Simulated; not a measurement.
# The potential across 1T-CaF₂ monolayer

1T-CaF₂ monolayer between vacuum on both sides (LDA, 18 × 18 k-points in the plane). The curve is the electrostatic potential energy of an electron, averaged over planes parallel to the surface; zero is the valence edge.

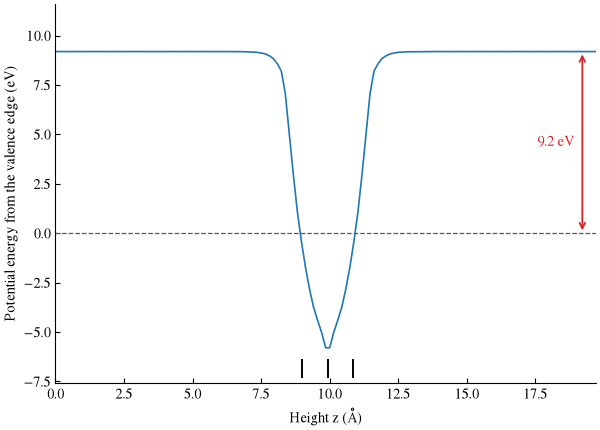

Away from the layers the potential is flat, and its height above the valence edge is the ionisation energy: 9.2 eV on both faces. The ticks at the foot mark the three atomic layers, 1.9 Å from the first to the last. Near the atoms the curve depends on how their cores are smoothed; only its flat parts count here. LDA puts the valence edge too high as a rule, so measured ionisation energies tend to be larger. The sheet is a model: the run doesn't tell whether it can be made.

Unless a measurement is named, the values are calculated.

Measured cost: 30 s on 2 threads of Arm Neoverse N1, shared host (SCF, bands and DOS, LDA, CaF2, 3 atoms, k-mesh 18×18×1, cutoff 420 eV).
